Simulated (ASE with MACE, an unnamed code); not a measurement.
# A vacancy of W at several sites of Σ5 (210)[001] symmetric tilt boundary in W with 14 % Ti, 8 of 8 solute atoms at the boundaries (56 atoms), part 2 of 3

Aim: make a vacancy of W at several sites of Σ5 (210)[001] symmetric tilt boundary in W with 14 % Ti, 8 of 8 solute atoms at the boundaries (56 atoms), relax each, and compare their energies.

unnamed code; Kohn-Sham DFT, PBE, PAW (set soft_2), plane waves.

The cell: 8 Ti and 48 W. The levels lack spin–orbit coupling.

So far. Step 2 (Single point at the start): The r.m.s. force at the start is 0.57 eV/Å. Step 3 (Relaxation): The relaxation converged after 16 steps, 3.17 eV below its start, with a largest force component of 0.037 eV/Å.

## Step 4: Single point at the relaxed geometry

One more single point at the end of the walk gives the fuller output and checks the residual forces.

Contents of input.yaml:

```yaml
crystal:
  lattice:
    - [7.14182, 0.0, 0.0]
    - [0.0, 6.38784, 0.0]
    - [0.0, 0.0, 20.70258]
  atoms:
    - { symbol: Ti, position: [0.50674, 0.99987, 0.0098] }
    - { symbol: Ti, position: [0.83685, 0.25357, 0.01571] }
    - { symbol: W, position: [0.13055, 0.03176, 0.07296] }
    - { symbol: W, position: [0.43364, 0.27432, 0.10932] }
    - { symbol: W, position: [0.73298, 0.01993, 0.13681] }
    - { symbol: W, position: [0.0291, 0.27412, 0.1748] }
    [... 44 atom lines left out ...]
    - { symbol: W, position: [0.56922, 0.47666, 0.67624] }
    - { symbol: W, position: [0.86503, 0.72952, 0.63837] }
    - { symbol: W, position: [0.16929, 0.47688, 0.60945] }
    - { symbol: W, position: [0.47442, 0.71846, 0.57234] }
    - { symbol: W, position: [0.76625, 0.49119, 0.53108] }
    - { symbol: W, position: [0.10394, 0.74773, 0.50933] }
kpoints:
  mp_grid: { grid: [2, 3, 1] }
hamiltonian:
  xc: pbe
scf:
  occupations: { method: fermi_dirac, width: 0.1 }
output:
  forces: true
  stress: true
  populations: true
  dos:
    method: { smearing: { sigma: 0.08 } }
    de: 0.1
    projected:
      site_lists:
        Ti: [Ti]
        W: [W]
        lower_grain: [0, 1, 2, 3, 4, 5, 6, 7, 8, 9, 10, 11, 12, 13, 28, 29, 30, 31, 32, 33, 34, 35, 36, 37, 38, 39, 40, 41]
        upper_grain: [14, 15, 16, 17, 18, 19, 20, 21, 22, 23, 24, 25, 26, 27, 42, 43, 44, 45, 46, 47, 48, 49, 50, 51, 52, 53, 54, 55]
  eigenvalues: true
  write_density: true
  write_potential: true
  volumetric_format: npy
```

Launch:

```
dft run input.yaml --threads 6 --pin off --max-ram 102400MiB --backend cuda --events-out ev --progress --plain --runs-dir out
```

Numbers of over 12 decimals in the logs are rounded to 6 here.

The program printed:

```text
[...]
GPU FFT provider: cuFFT
GPU libraries: cuBLAS 13.8.2, cuFFT 12.4.0, cuSOLVER 12.3.4
Crystal: 56 atoms, lattice volume = 944.468 Å³
Basis set: ecut = 420 eV, 18407 PW (Γ), exchange–correlation on 96×90×288 points (8 copies of the dense FFT grid, shifted against one another)
Bands: 461, of which v1, the nominal top of the filled ones, is band 384 counted from 1 (383 counted from 0)
Symmetry: 1 space group operations
[...]
k-points: 4 of 6 (time reversal used)
[...]
GPU buffer pool allocated for 311040 grid points (all kernels)
[...]
SCF iter   1: F=—  HF=-518459.697363 eV  |F-HF|=—  |Δ(HF+E_count)|=         —  Δρ=8.28e-3  dr2=9.85e0  ethr=1.77e-3  ⟨swp⟩=4.5  Hψ=6819  notcnv=0
[...]
SCF iter   8: F=-518459.428547 eV  HF=-518459.428547 eV  |F-HF|=7.42e-8  |Δ(HF+E_count)|=   8.85e-8  Δρ=1.55e-6  dr2=8.21e-8  ethr=1.30e-11  ⟨swp⟩=14.5  Hψ=12832  notcnv=0
SCF 1 converged in 8 iterations: F = -518459.428547 eV  dr2 = 8.21e-8
[...]
SCF converged after 8 iterations
Free energy (F): -518459.428547 eV
[...]
Internal energy: -518458.262970 eV  (E = F + TS)
E sigma→0 (E₀):  -518458.845758 eV
Entropy (-TS):   -1.165577 eV (-20.814 meV/atom)
Fermi energy:    19.789010 eV
[...]
--- Forces (eV/Å), atoms counted from 1 ---
  atom   1  Ti    -0.00703252     0.00079138    -0.01344836
  atom   2  Ti    -0.00595011     0.00798655     0.00214567
  atom   3  W     -0.00675219     0.00268036    -0.01467396
  atom   4  W      0.01267924     0.00014166     0.00643068
  atom   5  W      0.00700375    -0.00170903     0.00917901
  atom   6  W      0.00977200     0.00275360     0.00722593
  atom   7  W     -0.00106568    -0.00594241    -0.01128310
  atom   8  W      0.00397242    -0.00018450     0.00070044
  atom   9  W     -0.00180440     0.00613091     0.00061482
  atom  10  W     -0.00691601    -0.00205529     0.00014425
  atom  11  W     -0.00080454     0.00318785    -0.01457955
  atom  12  W     -0.00918536    -0.00114673     0.02651931
  atom  13  W      0.00476868     0.00584276    -0.00366224
  atom  14  Ti    -0.00522755     0.01452584     0.00939828
[...]
atom  55  W      0.01059217     0.00901538     0.01979419
  atom  56  W     -0.01588803     0.00655851     0.00373601
  max |Σ_I F_I| component: 7.45e-5 eV/Å
--- Stress (GPa, compression-positive) ---
       -5.844228       0.026735       0.234986
        0.026735      -5.707715       0.323536
        0.234986       0.323536      -2.297542
  P = ⅓ Tr σ = -4.6165 GPa (-46.165 kbar)
--- Band table (eV) ---
[...]
--- Löwdin populations: 56 sites ---
  site symbol       q [e]
     0     Ti     11.7924
     1     Ti     11.6859
     2      W     13.9307
[...]
55      W     13.9545
  spilling = 0.009441 (of n_electrons = 768.000000)
```

It took 8 s on 1 × NVIDIA H100 80GB HBM3 with 6 threads of AMD EPYC 7R13 (Zen 3), shared host; peak memory 1.9 GiB.

That memory is the host's; the program planned 17.7 GiB on the GPU.

Read from the output:

| Item | Value |
| --- | --- |
| free energy | -518459.4285 eV |
| free energy per atom | -9258.2041 eV/atom |
| SCF cycles | 8 |
| pressure | -4.616 GPa |
| r.m.s. force component | 0.00983 eV/Å |
| longest force | 0.04048 eV/Å |
| Fermi energy | 19.79 eV |
| levels partly filled by over 2 per cent | 61 |
| spilling of the projection | 0.009441 |

## Step 5: Vacancy of W, site W44

The site has 9 bonded neighbours (Ti3W6) at 2.77 Å on average, in the upper grain. The change is made in the relaxed cell and the atoms are relaxed again.

Contents of input.yaml:

```yaml
crystal:
  lattice:
    - [7.14182, 0.0, 0.0]
    - [0.0, 6.38784, 0.0]
    - [0.0, 0.0, 20.70258]
  atoms:
    [... atom lines 1 to 40 left out ...]
    - { symbol: W, position: [0.13518, 0.51601, 0.40924] }
    - { symbol: W, position: [0.44952, 0.79231, 0.44945] }
    - { symbol: Ti, position: [0.15669, 0.44738, 0.95148] }
    - { symbol: W, position: [0.7677, 0.48524, 0.88492] }
    - { symbol: W, position: [0.06184, 0.72443, 0.84594] }
    - { symbol: W, position: [0.3636, 0.47573, 0.81238] }
    - { symbol: W, position: [0.668, 0.7274, 0.77819] }
    [... atom lines 48 to 55 left out ...]
kpoints:
  mp_grid: { grid: [2, 3, 1] }
hamiltonian:
  xc: pbe
scf:
  occupations: { method: fermi_dirac, width: 0.1 }
output:
  forces: true
  eigenvalues: true
relax:
  f_tol: 0.05
  max_steps: 90
```

The program printed:

```text
[...]
GPU FFT provider: cuFFT
GPU libraries: cuBLAS 13.8.2, cuFFT 12.4.0, cuSOLVER 12.3.4
Crystal: 55 atoms, lattice volume = 944.468 Å³
Basis set: ecut = 420 eV, 18407 PW (Γ), exchange–correlation on 96×90×288 points (8 copies of the dense FFT grid, shifted against one another)
Bands: 453, of which v1, the nominal top of the filled ones, is band 377 counted from 1 (376 counted from 0)
Symmetry: 1 space group operations
[...]
k-points: 4 of 6 (time reversal used)
[...]
GPU buffer pool allocated for 311040 grid points (all kernels)
[...]
SCF iter   1: F=—  HF=-508072.253743 eV  |F-HF|=—  |Δ(HF+E_count)|=         —  Δρ=8.13e-3  dr2=5.95e0  ethr=1.77e-3  ⟨swp⟩=4.8  Hψ=6764  notcnv=0
[...]
SCF iter   5: F=—  HF=-508072.050241 eV  |F-HF|=—  |Δ(HF+E_count)|=   7.64e-5  Δρ=5.26e-5  dr2=2.63e-4  ethr=2.98e-7  ⟨swp⟩=2.0  Hψ=2305  notcnv=0
SCF iter   6: F=-508072.050221 eV  HF=-508072.050234 eV  |F-HF|=1.34e-5  |Δ(HF+E_count)|=   6.86e-6  Δρ=1.62e-5  dr2=1.56e-5  ethr=8.29e-9  ⟨swp⟩=9.2  Hψ=6652  notcnv=0
SCF 1 converged in 6 iterations: F = -508072.050221 eV  dr2 = 1.56e-5
[...]
relax step   1: F+E_penalty+E_count = -508072.05022070 eV  Δ(F+E_penalty+E_count) = +0.000e0 eV  max|allowed force component| = 1.052e0 eV/Å  Δτ_max = 0.0000 Å  (6 SCF iters, dr2 threshold 6.25e-5 eV, accepted)
[... from here on, the SCF cycles and remarks between the steps are left out ...]
relax step   2: F+E_penalty+E_count = -508072.46911340 eV  Δ(F+E_penalty+E_count) = -4.189e-1 eV  max|allowed force component| = 7.322e-1 eV/Å  Δτ_max = 0.1948 Å  (6 SCF iters, dr2 threshold 6.92e-5 eV, accepted)
relax step   3: F+E_penalty+E_count = -508072.68399003 eV  Δ(F+E_penalty+E_count) = -2.149e-1 eV  max|allowed force component| = 4.360e-1 eV/Å  Δτ_max = 0.1680 Å  (6 SCF iters, dr2 threshold 3.35e-5 eV, accepted)
relax step   4: F+E_penalty+E_count = -508072.76020849 eV  Δ(F+E_penalty+E_count) = -7.622e-2 eV  max|allowed force component| = 2.168e-1 eV/Å  Δτ_max = 0.1122 Å  (6 SCF iters, dr2 threshold 6.74e-5 eV, accepted)
relax step   5: F+E_penalty+E_count = -508072.81752970 eV  Δ(F+E_penalty+E_count) = -5.732e-2 eV  max|allowed force component| = 1.733e-1 eV/Å  Δτ_max = 0.2000 Å  (6 SCF iters, dr2 threshold 1.16e-5 eV, accepted)
relax step   6: F+E_penalty+E_count = -508072.83821394 eV  Δ(F+E_penalty+E_count) = -2.068e-2 eV  max|allowed force component| = 8.949e-2 eV/Å  Δτ_max = 0.0389 Å  (6 SCF iters, dr2 threshold 7.43e-6 eV, accepted)
relax step   7: F+E_penalty+E_count = -508072.82539954 eV  Δ(F+E_penalty+E_count) = +1.281e-2 eV  max|allowed force component| = 1.856e-1 eV/Å  Δτ_max = 0.1711 Å  (8 SCF iters, rejected (line search))
relax step   8: F+E_penalty+E_count = -508072.84635749 eV  Δ(F+E_penalty+E_count) = -8.144e-3 eV  max|allowed force component| = 6.004e-2 eV/Å  Δτ_max = 0.0426 Å  (8 SCF iters, accepted)
relax step   9: F+E_penalty+E_count = -508072.84936147 eV  Δ(F+E_penalty+E_count) = -3.004e-3 eV  max|allowed force component| = 2.621e-2 eV/Å  Δτ_max = 0.0234 Å  (7 SCF iters, accepted)
SCF converged after 7 iterations
Free energy (F): -508072.849361 eV
[...]
Internal energy: -508071.626694 eV  (E = F + TS)
E sigma→0 (E₀):  -508072.238028 eV
Entropy (-TS):   -1.222667 eV (-22.230 meV/atom)
Fermi energy:    19.330221 eV
[...]
Σ components = -508072.849361   (vs F -508072.849361, Δ=0.00e0)
--- Forces (eV/Å), atoms counted from 1 ---
  atom   1  Ti     0.00221663    -0.00725481     0.01324520
  atom   2  Ti     0.00753758    -0.01122767     0.00630570
  atom   3  W      0.00395030     0.00548331    -0.00523123
  atom   4  W     -0.00183275    -0.00617367    -0.00907715
[...]
atom  55  W      0.02345949    -0.00326170     0.00737340
  max |Σ_I F_I| component: 1.23e-4 eV/Å
--- Band table (eV) ---
[...]
--- Relaxed structure (9 steps of the walk, 8 accepted, 0 SCFs on fresh bases) ---
  F+E_penalty+E_count = -508072.84936147 eV   max|allowed force component| = 2.621e-2 eV/Å
  atoms:
    - { symbol: Ti, position: [0.509969, 1.007537, 0.0075305] }
    - { symbol: Ti, position: [0.817939, 0.275558, 0.018093] }
    - { symbol: W, position: [0.125806, 0.055380, 0.071268] }
    - { symbol: W, position: [0.428041, 0.298112, 0.101978] }
[...]
- { symbol: W, position: [0.103097, 0.741333, 0.510747] }
```

Wall time 27 s (1 × NVIDIA H100 80GB HBM3 with 6 threads); peak memory 1.4 GiB.

That memory is the host's; the program planned 17.4 GiB on the GPU.

The relaxation converged after 9 steps, 0.799 eV below its start, with a largest force component of 0.026 eV/Å.

The surroundings of the place of the removed atom, after relaxation: 12 atoms, nearest first, with positions taken from that point. Atoms keep their numbers of the cell before the removal, where the removed atom was number 44.

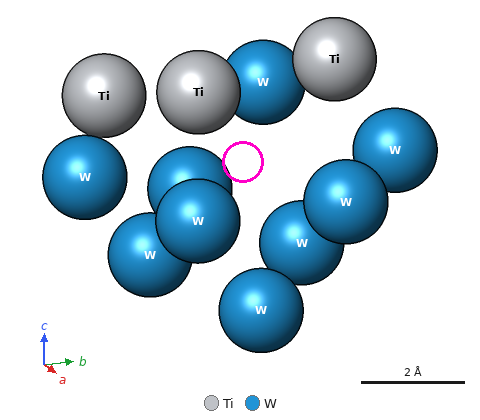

The atoms of the table, within 3.3 Å (arrows a, b, c point along x, y, z); some may hide others. A ring marks the centre wherever it is empty.

| atom | x | y | z | distance (Å) |
| --- | --- | --- | --- | --- |
| Ti29 | 0.33 | -1.02 | 1.59 | 1.92 |
| W19 | -0.62 | 1.42 | -1.92 | 2.46 |
| W47 | -0.62 | -1.70 | -1.90 | 2.62 |
| W17 | 2.22 | 1.39 | -0.35 | 2.64 |
| W15 | -2.20 | 1.15 | 0.95 | 2.66 |
| Ti1 | 0.35 | 1.77 | 2.03 | 2.72 |
| W45 | 2.28 | -1.68 | -0.45 | 2.87 |
| W48 | 1.52 | -0.12 | -2.60 | 3.01 |
| W46 | -2.76 | -0.18 | -1.24 | 3.03 |
| W16 | 0.10 | 3.11 | 0.00 | 3.11 |
| Ti43 | -2.19 | -2.13 | 0.96 | 3.20 |
| W16 | 0.10 | -3.28 | 0.00 | 3.28 |

The largest move is 0.63 Å, by Ti29.

## Step 6: Vacancy of W, site W36

The site has 8 bonded neighbours (W8) at 2.77 Å on average, in the lower grain. 

Input and log are left out; they have the form of those shown for this kind of step.

Elapsed: 24 s, on 1 × NVIDIA H100 80GB HBM3 with 6 threads of AMD EPYC 7R13 (Zen 3), shared host; peak memory 1.4 GiB.

That memory is the host's; the program planned 17.4 GiB on the GPU.

The relaxation converged after 9 steps, 0.243 eV below its start, with a largest force component of 0.032 eV/Å.

## Step 7: Vacancy of W, site W38

The site has 8 bonded neighbours (W8) at 2.75 Å on average, in the lower grain. 

input.yaml, the sections that differ from step 5:

```yaml
crystal:
  lattice:
    - [7.14182, 0.0, 0.0]
    - [0.0, 6.38784, 0.0]
    - [0.0, 0.0, 20.70258]
  atoms:
    [... atom lines 1 to 34 left out ...]
    - { symbol: W, position: [0.33376, 0.52347, 0.20841] }
    - { symbol: W, position: [0.63643, 0.77277, 0.2452] }
    - { symbol: W, position: [0.93204, 0.52239, 0.27707] }
    - { symbol: W, position: [0.53525, 0.5244, 0.34564] }
    - { symbol: Ti, position: [0.82474, 0.76708, 0.39] }
    - { symbol: W, position: [0.13518, 0.51601, 0.40924] }
    - { symbol: W, position: [0.44952, 0.79231, 0.44945] }
    [... atom lines 42 to 55 left out ...]
# kpoints, hamiltonian, scf, output, relax: as in step 5
```

The program printed:

```text
[...]
GPU FFT provider: cuFFT
GPU libraries: cuBLAS 13.8.2, cuFFT 12.4.0, cuSOLVER 12.3.4
Crystal: 55 atoms, lattice volume = 944.468 Å³
Basis set: ecut = 420 eV, 18407 PW (Γ), exchange–correlation on 96×90×288 points (8 copies of the dense FFT grid, shifted against one another)
Bands: 453, of which v1, the nominal top of the filled ones, is band 377 counted from 1 (376 counted from 0)
Symmetry: 1 space group operations
[...]
k-points: 4 of 6 (time reversal used)
[...]
GPU buffer pool allocated for 311040 grid points (all kernels)
[...]
SCF iter   1: F=—  HF=-508071.060421 eV  |F-HF|=—  |Δ(HF+E_count)|=         —  Δρ=9.79e-3  dr2=1.59e1  ethr=1.77e-3  ⟨swp⟩=4.8  Hψ=6743  notcnv=0
[...]
SCF iter   5: F=—  HF=-508070.700284 eV  |F-HF|=—  |Δ(HF+E_count)|=   3.03e-3  Δρ=8.73e-5  dr2=3.72e-4  ethr=1.06e-6  ⟨swp⟩=2.0  Hψ=2355  notcnv=0
SCF iter   6: F=-508070.700261 eV  HF=-508070.700274 eV  |F-HF|=1.36e-5  |Δ(HF+E_count)|=   1.00e-5  Δρ=3.03e-5  dr2=3.01e-5  ethr=8.29e-9  ⟨swp⟩=10.5  Hψ=7162  notcnv=0
SCF 1 converged in 6 iterations: F = -508070.700261 eV  dr2 = 3.01e-5
[...]
relax step   1: F+E_penalty+E_count = -508070.70026055 eV  Δ(F+E_penalty+E_count) = +0.000e0 eV  max|allowed force component| = 7.349e-1 eV/Å  Δτ_max = 0.0000 Å  (6 SCF iters, dr2 threshold 6.25e-5 eV, accepted)
[... from here on, the SCF cycles and remarks between the steps are left out ...]
relax step   2: F+E_penalty+E_count = -508070.47557137 eV  Δ(F+E_penalty+E_count) = +2.247e-1 eV  max|allowed force component| = 1.124e0 eV/Å  Δτ_max = 0.1991 Å  (6 SCF iters, dr2 threshold 3.38e-5 eV, rejected (line search))
relax step   3: F+E_penalty+E_count = -508070.91326352 eV  Δ(F+E_penalty+E_count) = -2.130e-1 eV  max|allowed force component| = 1.162e-1 eV/Å  Δτ_max = 0.0974 Å  (8 SCF iters, accepted)
relax step   4: F+E_penalty+E_count = -508070.93030209 eV  Δ(F+E_penalty+E_count) = -1.704e-2 eV  max|allowed force component| = 1.042e-1 eV/Å  Δτ_max = 0.0294 Å  (7 SCF iters, accepted)
relax step   5: F+E_penalty+E_count = -508070.93034989 eV  Δ(F+E_penalty+E_count) = -4.780e-5 eV  max|allowed force component| = 1.798e-1 eV/Å  Δτ_max = 0.0544 Å  (7 SCF iters, accepted)
relax step   6: F+E_penalty+E_count = -508070.94145874 eV  Δ(F+E_penalty+E_count) = -1.111e-2 eV  max|allowed force component| = 7.701e-2 eV/Å  Δτ_max = 0.0336 Å  (6 SCF iters, dr2 threshold 2.60e-5 eV, accepted)
relax step   7: F+E_penalty+E_count = -508070.93282522 eV  Δ(F+E_penalty+E_count) = +8.634e-3 eV  max|allowed force component| = 1.710e-1 eV/Å  Δτ_max = 0.0978 Å  (7 SCF iters, rejected (line search))
relax step   8: F+E_penalty+E_count = -508070.94520768 eV  Δ(F+E_penalty+E_count) = -3.749e-3 eV  max|allowed force component| = 3.847e-2 eV/Å  Δτ_max = 0.0399 Å  (7 SCF iters, accepted)
SCF converged after 7 iterations
Free energy (F): -508070.945208 eV
[...]
Internal energy: -508069.668189 eV  (E = F + TS)
E sigma→0 (E₀):  -508070.306698 eV
Entropy (-TS):   -1.277018 eV (-23.219 meV/atom)
Fermi energy:    19.320065 eV
[...]
Σ components = -508070.945208   (vs F -508070.945208, Δ=0.00e0)
--- Forces (eV/Å), atoms counted from 1 ---
  atom   1  Ti    -0.01513974    -0.00287698    -0.00108891
  atom   2  Ti     0.00113329     0.00479008    -0.01500158
  atom   3  W     -0.00489491    -0.00375364     0.01020706
  atom   4  W     -0.00290141     0.00672288     0.01207151
[...]
atom  55  W     -0.03265751    -0.01590594     0.02616361
  max |Σ_I F_I| component: 3.78e-5 eV/Å
--- Band table (eV) ---
[...]
--- Relaxed structure (8 steps of the walk, 6 accepted, 0 SCFs on fresh bases) ---
  F+E_penalty+E_count = -508070.94520768 eV   max|allowed force component| = 3.847e-2 eV/Å
  atoms:
    - { symbol: Ti, position: [0.502769, 1.000917, 0.011196] }
    - { symbol: Ti, position: [0.836856, 0.250754, 0.013897] }
    - { symbol: W, position: [0.125325, 0.025905, 0.074330] }
    - { symbol: W, position: [0.427470, 0.270996, 0.112247] }
[...]
- { symbol: W, position: [0.101065, 0.744088, 0.505308] }
```

Wall time 22 s (1 × NVIDIA H100 80GB HBM3 with 6 threads); peak memory 1.4 GiB; 39 s of CPU time.

That memory is the host's; the program planned 17.4 GiB on the GPU.

The relaxation converged after 8 steps, 0.245 eV below its start, with a largest force component of 0.038 eV/Å.

The surroundings of the place of the removed atom, after relaxation: 13 atoms, nearest first, with positions taken from that point. Atoms keep their numbers of the cell before the removal, where the removed atom was number 38.

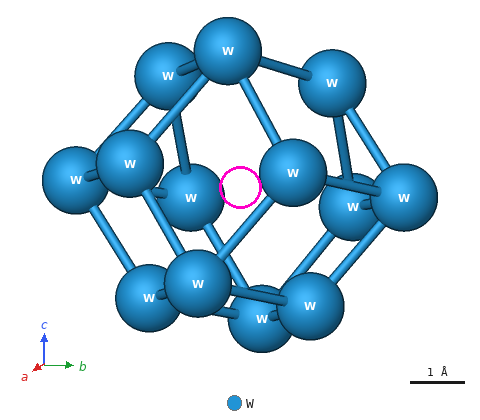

The atoms of the table, within 3.2 Å (arrows a, b, c point along x, y, z); some may hide others. A ring marks the centre wherever it is empty.

```
atom      x      y      z  distance (Å)
 W13  -0.74   1.58   1.93          2.60
 W41  -0.73  -1.61   1.90          2.60
  W7   0.70   1.57  -2.06          2.68
 W35   0.69  -1.58  -2.07          2.69
 W39   2.08  -1.56   0.74          2.70
  W9  -2.16   1.57  -0.68          2.75
 W11   2.12   1.63   0.73          2.77
 W37  -2.18  -1.60  -0.66          2.78
 W34  -1.48  -0.01  -2.77          3.14
 W36   2.85  -0.01  -1.33          3.14
 W10   0.01   3.19  -0.03          3.19
 W10   0.01  -3.20  -0.03          3.20
 W42   1.48   0.18   2.86          3.23
```

The largest move is 0.13 Å, by Ti28.

[end of part 2 of 3]

[Logs are printed without paths, hosts, clocks, repeated set-up lines and the standing remarks that a program may print on its own settings, such as how far it seeks lower states.]

[Hosts, paths, dates, database ids (printed as entryN), source tags and the programs' standing remarks are cut or masked in the printed files.]
